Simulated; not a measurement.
**BH3O2Si: rigid scan of one bond length in Python**

How does the energy of BH3O2Si change as one bond is stretched? The task is a rigid scan of one bond length, for BH3O2Si. SMILES: OB1O[SiH2]1.

Computed with the Python package of the program. Level of theory: Hartree-Fock/def2-SVP.

## (1) The system

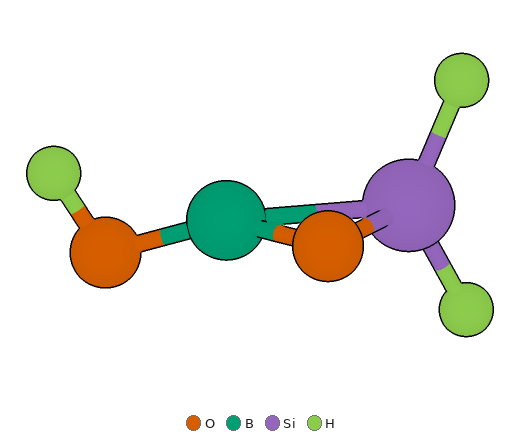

The structure that the script starts from, seen from a chosen angle (oxygen orange, boron teal, silicon purple, hydrogen green).

No structure file is read: the coordinates are typed or built in the script.

## (2) The script

Input file bh3o2si_scan.py:

```python
"""Stretching a bond of BH3O2Si, the rest held rigid."""

import dft as az
import matplotlib.pyplot as plt
import numpy as np


def main() -> None:
    geometry_ang = [
        ("O", (-1.3601, -0.6279, -1.4513)),
        ("B", (-0.6026, -0.4094, -0.2627)),
        ("O", (0.1987, -0.9725, 0.7923)),
        ("Si", (1.0585, 0.5095, 0.5294)),
        ("H", (-2.3058, -0.2659, -1.2229)),
        ("H", (0.755, 1.4148, 1.6716)),
        ("H", (2.3176, 0.2834, -0.102)),
    ]
    molecule = az.Crystal.molecule()
    for symbol, xyz in geometry_ang:
        molecule = molecule.atom(symbol, xyz)

    symbols = [site.symbol for site in molecule.cartesian_sites]
    start = np.array([site.position_ang for site in molecule.cartesian_sites])
    axis = (start[4] - start[0]) / np.linalg.norm(start[4] - start[0])
    moving = [4]
    lengths, energies = [0.88, 0.96, 1.04, 1.14, 1.3, 1.56, 1.87, 2.28], []
    for length in lengths:
        xyz = start.copy()
        xyz[moving] += (length - np.linalg.norm(start[4] - start[0])) * axis
        point = az.Crystal.molecule()
        for symbol, place in zip(symbols, xyz):
            point = point.atom(symbol, place.tolist())
        calc = (
            point.calculation()
            .basis(gaussian="def2-SVP")
            .functional("HF")
        )
        summary = calc.run(threads=1, backend="cpu").report
        energies.append(summary["free_energy_ev"])
        print(f"r = {length:6.3f} A  E = {energies[-1]:.5f} eV  <S^2> = {abs(summary['mean_field']['state']['spin_squared']):.3f}")

    print("energy above the lowest point (eV):", [round(e - min(energies), 3) for e in energies])
    plt.figure(figsize=(4.5, 3))
    plt.plot(lengths, np.array(energies) - min(energies), "o-")
    plt.xlabel("bond length (A)")
    plt.ylabel("E - E(min) (eV)")
    plt.tight_layout()
    plt.savefig("scan.png", dpi=100)


if __name__ == "__main__":
    main()
```

## (3) Launch

The run is started by

```sh
$ python bh3o2si_scan.py
```

The program printed:

```text
r =  0.880 A  E = -12649.46892 eV  <S^2> = 0.000
r =  0.960 A  E = -12649.64719 eV  <S^2> = 0.000
r =  1.040 A  E = -12649.46252 eV  <S^2> = 0.000
r =  1.140 A  E = -12648.95385 eV  <S^2> = 0.000
r =  1.300 A  E = -12647.87478 eV  <S^2> = 0.000
r =  1.560 A  E = -12646.07421 eV  <S^2> = 0.000
r =  1.870 A  E = -12644.28888 eV  <S^2> = 0.000
r =  2.280 A  E = -12642.72717 eV  <S^2> = 0.000
energy above the lowest point (eV): [0.178, 0.0, 0.185, 0.693, 1.772, 3.573, 5.358, 6.92]
```

Wall time 5 s (1 thread of Arm Neoverse V2, shared host); peak memory 0.22 GiB.

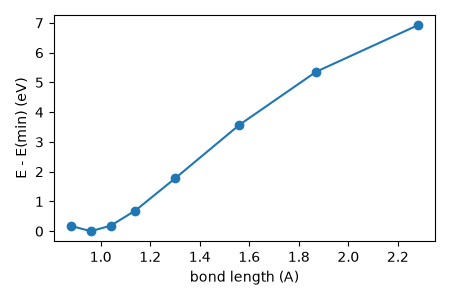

scan.png, as the script drew it.

## (4) Run by run

One row for each of the 8 runs:

| run | distance (Å) | energy from run 2 (eV) | SCF cycles | CPU time (s) |
| --- | --- | --- | --- | --- |
| 1 | 0.88 | 0.1783 | 13 | 0.38 |
| 2 | 0.96 | 0.0000 | 13 | 0.39 |
| 3 | 1.04 | 0.1847 | 13 | 0.4 |
| 4 | 1.14 | 0.6933 | 12 | 0.38 |
| 5 | 1.30 | 1.7724 | 14 | 0.44 |
| 6 | 1.56 | 3.5730 | 32 | 0.54 |
| 7 | 1.87 | 5.3583 | 40 | 0.59 |
| 8 | 2.28 | 6.9200 | 51 | 0.73 |

## (5) Results

| quantity | value |
| --- | --- |
| runs compared | 8 |
| range of energy | 6.920 eV |
| lowest point, distance (Å) | 0.96 |

The curve has its lowest point inside the range, at 0.96. The ends stand 0.178 and 6.92 eV above it. The distance scanned is the script's pair 0, 4. Reading the output:
- The rest of the molecule is held rigid at a force-field or estimated start geometry, and the basis set is modest; single-reference methods fail as a bond breaks.
- The orbitals are restricted, so S² is zero by construction.
- Toward dissociation an unrestricted state lies under the restricted one, by 1 to 2 eV or more.
